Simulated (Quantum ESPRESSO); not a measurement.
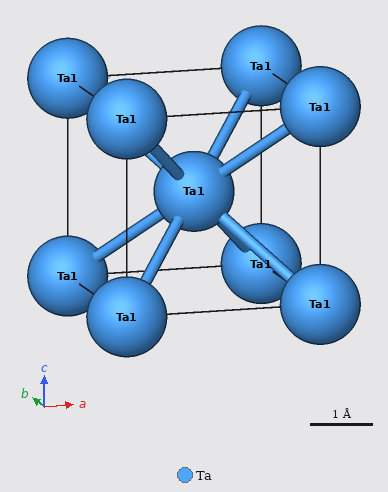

*The input geometry (ball-and-stick view of the cell 2 times as large as that of the calculation, set on its symmetry axes, seen slightly off an axis; atoms are numbered from 1 in the order of the input).*

Run report: Ta, relaxation of cell and atoms (part 1 of 2)

System: Ta (Im-3m, 1 atom in the cell).
Method: Kohn-Sham DFT of a periodic cell, PBEsol, PseudoDojo 0.4.1 SR PBEsol standard, no spin polarisation (Quantum ESPRESSO 7.5).

### Input file
```
&CONTROL
  calculation = 'vc-relax'
  prefix = 'pwscf'
  outdir = './tmp'
  pseudo_dir = './pseudo'
  tprnfor = .true.
  tstress = .true.
  disk_io = 'low'
  nstep = 40
  forc_conv_thr = 0.0004
  etot_conv_thr = 1d-05
/
&SYSTEM
  ibrav = 0
  nat = 1
  ntyp = 1
  ecutwfc = 58
  nbnd = 12
  occupations = 'smearing'
  smearing = 'gaussian'
  degauss = 0.00734986
/
&ELECTRONS
  conv_thr = 2d-10
  electron_maxstep = 120
  mixing_beta = 0.5
/
&IONS
  ion_dynamics = 'bfgs'
/
&CELL
  cell_dynamics = 'bfgs'
  press = 1009
  press_conv_thr = 0.3
/
ATOMIC_SPECIES
Ta   180.9479 Ta.upf
CELL_PARAMETERS angstrom
  -1.6515000000    1.6515000000    1.6515000000
   1.6515000000   -1.6515000000    1.6515000000
   1.6515000000    1.6515000000   -1.6515000000
ATOMIC_POSITIONS crystal
Ta     0.0000000000    0.0000000000    0.0000000000
K_POINTS automatic
23 23 23 0 0 0
```

Run on 1 thread of AMD EPYC 7571, 128 GiB of memory available, shared host.

Run as:
```bash
OMP_NUM_THREADS=1 pw.x -in pw.in > pw.out
```

### What the program printed
```
This program is part of the open-source Quantum ESPRESSO suite
     for quantum simulation of materials; please cite
         "P. Giannozzi et al., J. Phys.:Condens. Matter 21 395502 (2009);
         "P. Giannozzi et al., J. Phys.:Condens. Matter 29 465901 (2017);
         "P. Giannozzi et al., J. Chem. Phys. 152 154105 (2020);
          URL
     in publications or presentations arising from this work. More details at

     Message from routine setup:
     using ibrav=0 with symmetry is DISCOURAGED, use correct ibrav instead

     G-vector sticks info
     --------------------
     sticks:   dense  smooth     PW     G-vecs:    dense   smooth      PW
     Sum         507     507    169                 7155     7155    1409

     Using Slab Decomposition

     bravais-lattice index     =            0
     lattice parameter (alat)  =       5.4055  a.u.
     unit-cell volume          =     121.5885 (a.u.)^3
     number of atoms/cell      =            1
     number of atomic types    =            1
     number of electrons       =        13.00
     number of Kohn-Sham states=           12
     kinetic-energy cutoff     =      58.0000  Ry
     charge density cutoff     =     232.0000  Ry
     scf convergence threshold =      2.0E-10
     mixing beta               =       0.5000
     number of iterations used =            8  plain     mixing
     energy convergence thresh.=      1.0E-05
     force convergence thresh. =      4.0E-04
     press convergence thresh. =      3.0E-01
     Exchange-correlation= PBESOL
                           (   1   4  10   8   0   0   0)
     nstep                     =           40

     celldm(1)=   5.405527  celldm(2)=   0.000000  celldm(3)=   0.000000
     celldm(4)=   0.000000  celldm(5)=   0.000000  celldm(6)=   0.000000

     crystal axes: (cart. coord. in units of alat)
               a(1) = (  -0.577350   0.577350   0.577350 )
               a(2) = (   0.577350  -0.577350   0.577350 )
               a(3) = (   0.577350   0.577350  -0.577350 )

     reciprocal axes: (cart. coord. in units 2 pi/alat)
               b(1) = ( -0.000000  0.866025  0.866025 )
               b(2) = (  0.866025 -0.000000  0.866025 )
               b(3) = (  0.866025  0.866025  0.000000 )

     PseudoPot. # 1 for Ta read from file:
     Ta.upf
     Pseudo is Norm-conserving + core correction, Zval = 13.0
     Generated using ONCVPSP code by D. R. Hamann
     Using radial grid of 1432 points,  8 beta functions with:
                l(1) =   0
                l(2) =   0
                l(3) =   1
                l(4) =   1
                l(5) =   2
                l(6) =   2
                l(7) =   3
                l(8) =   3

     atomic species   valence    mass     pseudopotential
     Ta               13.00   180.94790     Ta( 1.00)

     48 Sym. Ops., with inversion, found

   Cartesian axes

     site n.     atom                  positions (alat units)
         1        Ta     tau(   1) = (   0.0000000   0.0000000   0.0000000  )

     number of k points=   364  Gaussian smearing, width (Ry)=  0.0073

     Number of k-points >= 100: set verbosity='high' to print them.

     Dense  grid:     7155 G-vectors     FFT dimensions: (  27,  27,  27)

     Initial potential from superposition of free atoms

     starting charge      12.9992, renormalised to      13.0000
     Starting wfcs are   10 randomized atomic wfcs +    2 random wfcs

     Self-consistent Calculation

     iteration #  1     ecut=    58.00 Ry     beta= 0.50
     Davidson diagonalization with overlap
     ethr =  1.00E-02,  avg # of iterations =  3.5

     Threshold (ethr) on eigenvalues was too large:
     Diagonalizing with lowered threshold

     Davidson diagonalization with overlap
     ethr =  1.80E-04,  avg # of iterations =  2.2

     total energy              =    -130.16094509 Ry
     estimated scf accuracy    <       0.02436130 Ry

     iteration #  2     ecut=    58.00 Ry     beta= 0.50
     Davidson diagonalization with overlap
     ethr =  1.87E-04,  avg # of iterations =  1.9

     total energy              =    -130.16300901 Ry
     estimated scf accuracy    <       0.00167231 Ry

     iteration #  3     ecut=    58.00 Ry     beta= 0.50
     Davidson diagonalization with overlap
     ethr =  1.29E-05,  avg # of iterations =  2.6

     total energy              =    -130.16318938 Ry
     estimated scf accuracy    <       0.00011972 Ry

     iteration #  4     ecut=    58.00 Ry     beta= 0.50
     Davidson diagonalization with overlap
     ethr =  9.21E-07,  avg # of iterations =  1.9

     total energy              =    -130.16319349 Ry
     estimated scf accuracy    <       0.00000139 Ry

     iteration #  5     ecut=    58.00 Ry     beta= 0.50
     Davidson diagonalization with overlap
     ethr =  1.07E-08,  avg # of iterations =  2.0

     total energy              =    -130.16319396 Ry
     estimated scf accuracy    <       0.00000014 Ry

     iteration #  6     ecut=    58.00 Ry     beta= 0.50
     Davidson diagonalization with overlap
     ethr =  1.05E-09,  avg # of iterations =  2.0

     total energy              =    -130.16319398 Ry
     estimated scf accuracy    <          5.8E-10 Ry

     iteration #  7     ecut=    58.00 Ry     beta= 0.50
     Davidson diagonalization with overlap
     ethr =  4.46E-12,  avg # of iterations =  2.1

     End of self-consistent calculation

     Number of k-points >= 100: set verbosity='high' to print the bands.

     the Fermi energy is    18.2606 ev

!    total energy              =    -130.16319398 Ry
     estimated scf accuracy    <          2.4E-11 Ry
     smearing contrib. (-TS)   =      -0.00044025 Ry
     internal energy E=F+TS    =    -130.16275373 Ry

     The total energy is F=E-TS. E is the sum of the following terms:
     one-electron contribution =     -16.87315392 Ry
     hartree contribution      =      14.64976365 Ry
     xc contribution           =     -29.40466777 Ry
     ewald contribution        =     -98.53469569 Ry

     convergence has been achieved in   7 iterations

     Forces acting on atoms (cartesian axes, Ry/au):

     atom    1 type  1   force =     0.00000000    0.00000000    0.00000000

     Total force =     0.000000     Total SCF correction =     0.000000

     Computing stress (Cartesian axis) and pressure

          total   stress  (Ry/bohr**3)                   (kbar)     P=      -37.50
  -0.00025491   0.00000000   0.00000000          -37.50        0.00        0.00
   0.00000000  -0.00025491   0.00000000            0.00      -37.50        0.00
   0.00000000   0.00000000  -0.00025491            0.00        0.00      -37.50

     BFGS Geometry Optimization
     Energy error            =      6.5E-01 Ry
     Gradient error          =      0.0E+00 Ry/Bohr
     Cell gradient error     =      1.0E+03 kbar

     number of scf cycles    =   1
     number of bfgs steps    =   0

     enthalpy           new  =    -129.3292136123 Ry

     new trust radius        =       0.3922176696 bohr
     new conv_thr            =       0.0000000002 Ry

     new unit-cell volume =     67.56898 a.u.^3 (    10.01269 Ang^3 )
     density =     30.00902 g/cm^3

CELL_PARAMETERS (angstrom)
  -1.357782668   1.357782668   1.357782668
   1.357782668  -1.357782668   1.357782668
   1.357782668   1.357782668  -1.357782668

ATOMIC_POSITIONS (crystal)
Ta               0.0000000000        0.0000000000        0.0000000000

     NEW-OLD atomic charge density approx. for the potential
     New effective cutoffs (rho, wfc):  341.80   85.81

     Self-consistent Calculation

     iteration #  1     ecut=    58.00 Ry     beta= 0.50
     Davidson diagonalization with overlap
     c_bands:  1 eigenvalues not converged
     c_bands:  1 eigenvalues not converged
     c_bands:  1 eigenvalues not converged
     c_bands:  1 eigenvalues not converged
     ethr =  1.00E-06,  avg # of iterations = 10.0

     total energy              =    -129.79169327 Ry
     estimated scf accuracy    <       0.00718754 Ry

     iteration #  2     ecut=    58.00 Ry     beta= 0.50
     Davidson diagonalization with overlap
     ethr =  5.53E-05,  avg # of iterations =  1.0

     total energy              =    -129.79158114 Ry
     estimated scf accuracy    <       0.00105650 Ry

     iteration #  3     ecut=    58.00 Ry     beta= 0.50
     Davidson diagonalization with overlap
     ethr =  8.13E-06,  avg # of iterations =  1.5

     total energy              =    -129.79163677 Ry
     estimated scf accuracy    <       0.00002796 Ry

     iteration #  4     ecut=    58.00 Ry     beta= 0.50
     Davidson diagonalization with overlap
     ethr =  2.15E-07,  avg # of iterations =  1.1

     total energy              =    -129.79163887 Ry
     estimated scf accuracy    <       0.00000008 Ry

     iteration #  5     ecut=    58.00 Ry     beta= 0.50
     Davidson diagonalization with overlap
     ethr =  6.00E-10,  avg # of iterations =  2.9

     total energy              =    -129.79163893 Ry
     estimated scf accuracy    <          6.6E-09 Ry

     iteration #  6     ecut=    58.00 Ry     beta= 0.50
     Davidson diagonalization with overlap
     ethr =  5.06E-11,  avg # of iterations =  1.4

     End of self-consistent calculation

     Number of k-points >= 100: set verbosity='high' to print the bands.

     the Fermi energy is    34.8950 ev

!    total energy              =    -129.79163893 Ry
     estimated scf accuracy    <          5.0E-11 Ry
     smearing contrib. (-TS)   =      -0.00013315 Ry
     internal energy E=F+TS    =    -129.79150578 Ry

     The total energy is F=E-TS. E is the sum of the following terms:
     one-electron contribution =      12.16862686 Ry
     hartree contribution      =       8.30107903 Ry
     xc contribution           =     -30.41136115 Ry
     ewald contribution        =    -119.84985054 Ry

     convergence has been achieved in   6 iterations

     Forces acting on atoms (cartesian axes, Ry/au):

     atom    1 type  1   force =     0.00000000    0.00000000    0.00000000

     Total force =     0.000000     Total SCF correction =     0.000000

     Computing stress (Cartesian axis) and pressure

          total   stress  (Ry/bohr**3)                   (kbar)     P=     3354.20
   0.02280141   0.00000000   0.00000000         3354.20        0.00        0.00
   0.00000000   0.02280141   0.00000000            0.00     3354.20        0.00
   0.00000000   0.00000000   0.02280141            0.00        0.00     3354.20

     Energy error            =      1.0E-03 Ry
     Gradient error          =      0.0E+00 Ry/Bohr
     Cell gradient error     =      2.3E+03 kbar

     number of scf cycles    =   2
     number of bfgs steps    =   1

     enthalpy           old  =    -129.3292136123 Ry
     enthalpy           new  =    -129.3281804064 Ry

     CASE: enthalpy          _new > enthalpy          _old

     new trust radius        =       0.1774196826 bohr
     new conv_thr            =       0.0000000002 Ry

     new unit-cell volume =     92.01097 a.u.^3 (    13.63462 Ang^3 )
     density =     22.03736 g/cm^3

CELL_PARAMETERS (angstrom)
  -1.504969384   1.504969384   1.504969384
   1.504969384  -1.504969384   1.504969384
   1.504969384   1.504969384  -1.504969384

ATOMIC_POSITIONS (crystal)
Ta               0.0000000000        0.0000000000        0.0000000000

     NEW-OLD atomic charge density approx. for the potential
     New effective cutoffs (rho, wfc):  278.22   69.84

     Self-consistent Calculation

     iteration #  1     ecut=    58.00 Ry     beta= 0.50
     Davidson diagonalization with overlap
     ethr =  1.00E-06,  avg # of iterations =  7.9

     total energy              =    -130.09858988 Ry
     estimated scf accuracy    <       0.00126362 Ry

     iteration #  2     ecut=    58.00 Ry     beta= 0.50
     Davidson diagonalization with overlap
     ethr =  9.72E-06,  avg # of iterations =  1.0

     total energy              =    -130.09854529 Ry
     estimated scf accuracy    <       0.00024176 Ry

     iteration #  3     ecut=    58.00 Ry     beta= 0.50
     Davidson diagonalization with overlap
     ethr =  1.86E-06,  avg # of iterations =  1.0

     total energy              =    -130.09855470 Ry
     estimated scf accuracy    <       0.00000147 Ry

     iteration #  4     ecut=    58.00 Ry     beta= 0.50
     Davidson diagonalization with overlap
     ethr =  1.13E-08,  avg # of iterations =  2.0

     total energy              =    -130.09855512 Ry
     estimated scf accuracy    <       0.00000004 Ry

     iteration #  5     ecut=    58.00 Ry     beta= 0.50
     Davidson diagonalization with overlap
     ethr =  3.15E-10,  avg # of iterations =  2.0

     total energy              =    -130.09855512 Ry
     estimated scf accuracy    <          8.0E-09 Ry

     iteration #  6     ecut=    58.00 Ry     beta= 0.50
     Davidson diagonalization with overlap
     ethr =  6.13E-11,  avg # of iterations =  2.0

     End of self-consistent calculation

     Number of k-points >= 100: set verbosity='high' to print the bands.

     the Fermi energy is    24.9154 ev

!    total energy              =    -130.09855512 Ry
     estimated scf accuracy    <          1.5E-11 Ry
     smearing contrib. (-TS)   =      -0.00027361 Ry
     internal energy E=F+TS    =    -130.09828151 Ry

     The total energy is F=E-TS. E is the sum of the following terms:
     one-electron contribution =      -3.66003614 Ry
     hartree contribution      =      11.50940845 Ry
     xc contribution           =     -29.81917519 Ry
     ewald contribution        =    -108.12847863 Ry

     convergence has been achieved in   6 iterations

     Forces acting on atoms (cartesian axes, Ry/au):

     atom    1 type  1   force =     0.00000000    0.00000000    0.00000000

     Total force =     0.000000     Total SCF correction =     0.000000

     Computing stress (Cartesian axis) and pressure

          total   stress  (Ry/bohr**3)                   (kbar)     P=      860.68
   0.00585080  -0.00000000  -0.00000000          860.68       -0.00       -0.00
  -0.00000000   0.00585080  -0.00000000           -0.00      860.68       -0.00
  -0.00000000  -0.00000000   0.00585080           -0.00       -0.00      860.68

     Energy error            =      1.4E-01 Ry
     Gradient error          =      0.0E+00 Ry/Bohr
     Cell gradient error     =      1.5E+02 kbar

     number of scf cycles    =   3
     number of bfgs steps    =   1

     enthalpy           old  =    -129.3292136123 Ry
     enthalpy           new  =    -129.4674479917 Ry

     CASE: enthalpy          _new < enthalpy          _old

     new trust radius        =       0.0249163932 bohr
     new conv_thr            =            2.0E-12 Ry

     new unit-cell volume =     88.47227 a.u.^3 (    13.11024 Ang^3 )
     density =     22.91881 g/cm^3

CELL_PARAMETERS (angstrom)
  -1.485423152   1.485423152   1.485423152
   1.485423152  -1.485423152   1.485423152
   1.485423152   1.485423152  -1.485423152

ATOMIC_POSITIONS (crystal)
Ta               0.0000000000        0.0000000000        0.0000000000

     NEW-OLD atomic charge density approx. for the potential
     New effective cutoffs (rho, wfc):  285.59   71.69

     Self-consistent Calculation

     iteration #  1     ecut=    58.00 Ry     beta= 0.50
     Davidson diagonalization with overlap
     ethr =  1.00E-06,  avg # of iterations =  5.0

     total energy              =    -130.07539912 Ry
     estimated scf accuracy    <       0.00002657 Ry

     iteration #  2     ecut=    58.00 Ry     beta= 0.50
     Davidson diagonalization with overlap
     ethr =  2.04E-07,  avg # of iterations =  1.3

     total energy              =    -130.07539953 Ry
     estimated scf accuracy    <       0.00000366 Ry

     iteration #  3     ecut=    58.00 Ry     beta= 0.50
     Davidson diagonalization with overlap
     ethr =  2.81E-08,  avg # of iterations =  1.8

     total energy              =    -130.07539974 Ry
     estimated scf accuracy    <       0.00000012 Ry

     iteration #  4     ecut=    58.00 Ry     beta= 0.50
     Davidson diagonalization with overlap
     ethr =  9.29E-10,  avg # of iterations =  1.5

     total energy              =    -130.07539975 Ry
     estimated scf accuracy    <          5.3E-10 Ry

     iteration #  5     ecut=    58.00 Ry     beta= 0.50
     Davidson diagonalization with overlap
     ethr =  4.10E-12,  avg # of iterations =  2.7

     total energy              =    -130.07539975 Ry
     estimated scf accuracy    <          5.2E-11 Ry

     iteration #  6     ecut=    58.00 Ry     beta= 0.50
     Davidson diagonalization with overlap
     ethr =  4.03E-13,  avg # of iterations =  1.6

     total energy              =    -130.07539975 Ry
     estimated scf accuracy    <          2.2E-12 Ry

     iteration #  7     ecut=    58.00 Ry     beta= 0.50
     Davidson diagonalization with overlap
     ethr =  1.00E-13,  avg # of iterations =  1.1

     End of self-consistent calculation

     Number of k-points >= 100: set verbosity='high' to print the bands.

     the Fermi energy is    25.9904 ev
```

Cost: the PBEsol cell relaxation behind this took 9 min of wall time on one thread of AMD EPYC 7571. The machine was shared, so the time is rough.
